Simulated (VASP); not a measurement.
# LaSi3Ru with SCAN: from relaxation to properties, part 3 of 5

What structure and properties does SCAN give LaSi3Ru, and how near are they to the measured ones? The start is a computed cell from the Materials Project.

VASP 6.6.1; SCAN; plane waves and PAW (La, Si, Ru_pv).

Still holding for the runs below: This run has no spin polarisation. Its electron count is odd, so without a moment it is a metal by construction.

So far. Step 4 (Density, ELF and potential (SCAN)): In this run the pressure is 0.00 GPa, small enough to go on. Step 5 (Band structure (SCAN)): There is no gap at this level. The relaxed cell has a = 4.237, c = 9.964 Å (conventional setting).

**6. Total and projected DOS (SCAN)**

Here the states are counted by energy and projected on the atoms. The mesh is finer than in the run before.

Input file INCAR:

```
SYSTEM = LaSi3Ru
PREC = Accurate
ENCUT = 400
EDIFF = 1E-06
NELM = 100
ISMEAR = -5
SIGMA = 0.05
LREAL = .FALSE.
ALGO = Normal
METAGGA = SCAN
LASPH = .TRUE.
NBANDS = 33
LORBIT = 11
LWAVE = .FALSE.
LCHARG = .FALSE.
KPAR = 4
NEDOS = 2001
```

Input file POSCAR:

```
LaSi3Ru
1.0
    0.0000000000     -4.2366852183      0.0000000000
   -4.2366852183      0.0000000000      0.0000000000
    2.1183426092     -2.1183426092     -4.9820711480
La Si Ru
1 3 1
Direct
    0.9986205892      0.0013794108      0.0027588217
    0.4179643450      0.5820356550      0.1640713099
    0.2609916021      0.2390083979      0.4780167958
    0.7609916021      0.7390083979      0.4780167958
    0.6554328516      0.3445671484      0.6891342968
```

Input file KPOINTS:

```
Automatic mesh
0
Gamma
9 9 9
0 0 0
```

The projector-augmented-wave data sets are La, Si and Ru_pv (PBE family, release 64).

Started as:

```
mpirun -np 4 vasp_std
```

The log of the run:

```text
[... set-up lines as in an earlier step ...]
 entering main loop
       N       E                     dE             d eps       ncg     rms          rms(c)
DAV:   1     0.143374548587E+03    0.14337E+03   -0.14508E+04  6336   0.119E+03
DAV:   2    -0.965053057827E+02   -0.23988E+03   -0.21374E+03  5221   0.265E+02
DAV:   3    -0.120326083881E+03   -0.23821E+02   -0.22149E+02  6299   0.838E+01
DAV:   4    -0.121862076491E+03   -0.15360E+01   -0.15251E+01  8396   0.211E+01
DAV:   5    -0.121896583199E+03   -0.34507E-01   -0.34442E-01  6788   0.244E+00    0.193E+01
DAV:   6    -0.112409113604E+03    0.94875E+01   -0.10362E+01  6955   0.209E+01    0.628E+00
DAV:   7    -0.111740042235E+03    0.66907E+00   -0.37020E+00  7428   0.122E+01    0.503E+00
DAV:   8    -0.111656516887E+03    0.83525E-01   -0.62572E-01  7874   0.424E+00    0.164E+00
DAV:   9    -0.111658353361E+03   -0.18365E-02   -0.15111E-01  8820   0.215E+00    0.588E-01
DAV:  10    -0.111661693917E+03   -0.33406E-02   -0.14604E-02  8404   0.697E-01    0.199E-01
DAV:  11    -0.111661630298E+03    0.63619E-04   -0.13764E-03  6153   0.198E-01    0.644E-02
DAV:  12    -0.111661651274E+03   -0.20976E-04   -0.35411E-04  8596   0.112E-01    0.359E-02
DAV:  13    -0.111661642471E+03    0.88023E-05   -0.58965E-05  7724   0.472E-02    0.582E-03
DAV:  14    -0.111661645587E+03   -0.31162E-05   -0.86743E-06  8956   0.161E-02    0.252E-03
DAV:  15    -0.111661645255E+03    0.33210E-06   -0.22937E-06  7050   0.753E-03
   1 F= -.11166165E+03 E0= -.11166165E+03  d E =0.000000E+00
 -----------------------------------------------------------------------------
|                                                                             |
|           W    W    AA    RRRRR   N    N  II  N    N   GGGG   !!!           |
|           W    W   A  A   R    R  NN   N  II  NN   N  G    G  !!!           |
|           W    W  A    A  R    R  N N  N  II  N N  N  G       !!!           |
|           W WW W  AAAAAA  RRRRR   N  N N  II  N  N N  G  GGG   !            |
|           WW  WW  A    A  R   R   N   NN  II  N   NN  G    G                |
|           W    W  A    A  R    R  N    N  II  N    N   GGGG   !!!           |
|                                                                             |
|     Tetrahedron method does not include variations of the Fermi             |
|     occupations, so forces and stress will be inaccurate. We suggest        |
|     using a different smearing scheme ISMEAR = 1 or 2 for metals in         |
|     relaxations.                                                            |
|                                                                             |
 -----------------------------------------------------------------------------
```

The job ended after 76 s (4 MPI ranks of Intel Xeon 6975P-C (Granite Rapids), shared host; peak memory 1.1 GiB; 5 min of CPU time).

Parts of OUTCAR (step 6):

```text
   k-points           NKPTS =     75   k-points in BZ     NKDIM =     75   number of bands    NBANDS=     33

   NELECT =      37.0000    total number of electrons

 E-fermi :   9.6006

 k-point     1 :       0.0000    0.0000    0.0000
  band No.  band energies     occupation
    ...
     14       6.6518      2.00000
     15       7.4802      2.00000
     16       7.7415      2.00000
     17       8.7655      2.00000
     18       8.7658      2.00000
     19      10.2195     -0.08076
     20      10.2195      0.00000
     21      11.4711      0.00000
     22      12.3535      0.00000
     23      12.5161      0.00000
    ...

  Total        0.0713229      0.0713229     -0.2362491      0.0000000     -0.0000000      0.0000000
  in kB        1.2778422      1.2778422     -4.2327088      0.0000000     -0.0000000      0.0000000
  external PRESSURE =      -0.5590081 kB  Pullay stress =       0.0000000 kB

 POSITION                                       TOTAL-FORCE (eV/Angst)
 -----------------------------------------------------------------------------------
      0.00000     -4.23669     -0.01374        -0.000000      0.000000      0.051503
     -2.11834     -2.11834     -0.81741         0.000000     -0.000000     -0.008853
      0.00000     -2.11834     -2.38151         0.000000     -0.000000     -0.023991
     -2.11834     -4.23669     -2.38151         0.000000     -0.000000     -0.023991
      0.00000     -4.23669     -3.43332        -0.000000      0.000000      0.005333
 -----------------------------------------------------------------------------------
    total drift:                                0.000412     -0.000416     -0.000248

  FREE ENERGIE OF THE ION-ELECTRON SYSTEM (eV)
  ---------------------------------------------------
  free  energy   TOTEN  =      -111.6616452553 eV

  energy  without entropy=     -111.6616452553  energy(sigma->0) =     -111.66164526

[... 6 parts as in an earlier step ...]

[... 10 further parts left out ...]
```

With tetrahedra the forces and stress of a metal are not exact derivatives of the energy.

Numbers from this step:

| Quantity | Value |
| --- | --- |
| irreducible k-points | 75 |
| free energy (TOTEN) | -111.6616 eV |
| Fermi energy | 9.601 eV |
| pressure | -0.05590 GPa |
| DOS at the Fermi level | 1.850 states/eV/cell |

The density of states has structure finer than the step of the table below, so its rows give means over 1 eV, whole bins alone (the curve runs from -12.0 to 3.15 eV). Peaks (eV: height): total -3.9: 6.09, -2.0: 7.99, -1.5: 5.61, 2.9: 9.63; Ru d -3.9: 1.81, -3.5: 1.99, -2.0: 3.83, -1.5: 2.05; Si p -4.4: 0.891, -4.0: 1.09, -3.5: 0.842, -2.0: 0.734; La d -2.0: 0.339, -0.9: 0.388, 2.9: 0.922, 3.1: 0.774.

States under -12.0 eV and over 3.1 eV are left out. The density of states by energy, zero at the Fermi level; means over each step; values in states/eV/cell:

```tsv
energy (eV)	total	Ru d	Si p	La f	La d	Si s
-11	0.609	0.00378	0.0109	7.0e-5	0.00141	0.214
-10	1.16	0.0221	0.0408	5.0e-4	0.00986	0.401
-9	0.468	0.0141	0.0216	3.8e-4	0.00599	0.155
-8	1.47	0.0757	0.0613	0.00197	0.0215	0.494
-7	1.53	0.131	0.0699	0.00459	0.0277	0.507
-6	0.749	0.0905	0.0332	0.00381	0.0106	0.253
-5	1.35	0.257	0.267	0.00404	0.0244	0.0285
-4	3.50	1.08	0.608	0.0116	0.0890	0.0523
-3	3.22	1.22	0.463	0.0126	0.0904	0.0442
-2	4.60	2.05	0.479	0.0296	0.188	0.0561
-1	3.30	1.05	0.374	0.0487	0.211	0.0609
0	1.81	0.447	0.213	0.0612	0.122	0.0566
1	1.61	0.282	0.197	0.119	0.153	0.0430
2	2.25	0.246	0.178	0.423	0.292	0.0749
```

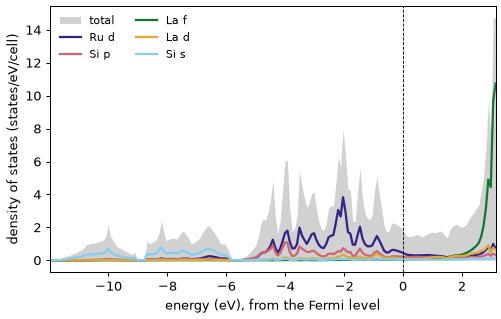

Density of states against energy.

Force by atom:

```tsv
atom	x (eV/Å)	y (eV/Å)	z (eV/Å)	size
La1	0.0000	0.0000	0.0515	0.0515
Si2	0.0000	0.0000	-0.0089	0.0089
Si3	0.0000	0.0000	-0.0240	0.0240
Si4	0.0000	0.0000	-0.0240	0.0240
Ru5	0.0000	0.0000	0.0053	0.0053
```

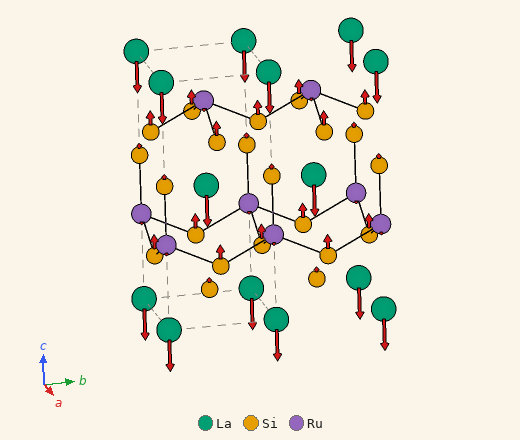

Force as arrows, the longest 0.0515 eV/Å. 1×2×1 conventional cells are drawn. Some periodic images of atoms are drawn too.

The finer mesh and the other smearing move the Fermi level by +0.05 eV from the 6×6×6 run, a small shift, which tests the Fermi level alone. Of the states within 0.3 eV of the Fermi level, the largest shares in the PAW spheres are Ru d 25 %, Si p 12 % and La d 6 %. The rest lies in smaller channels or between the spheres.

[end of part 3 of 5]

[Lines on the potential files, build, host, timing and source positions are cut from VASP's logs without a mark.]

[Logs are printed without paths, hosts, clocks, repeated set-up lines and the standing remarks that a program may print on its own settings, such as how far it seeks lower states.]

[Hosts, paths, dates, database ids (printed as entryN), source tags and the programs' standing remarks are cut or masked in the printed files.]

[A measured line is paired with the nearest computed mode of its activity, which favours agreement.]

[In band tables of VASP the shares of atoms and orbitals are scaled to a sum of 1 inside the atoms' spheres.]
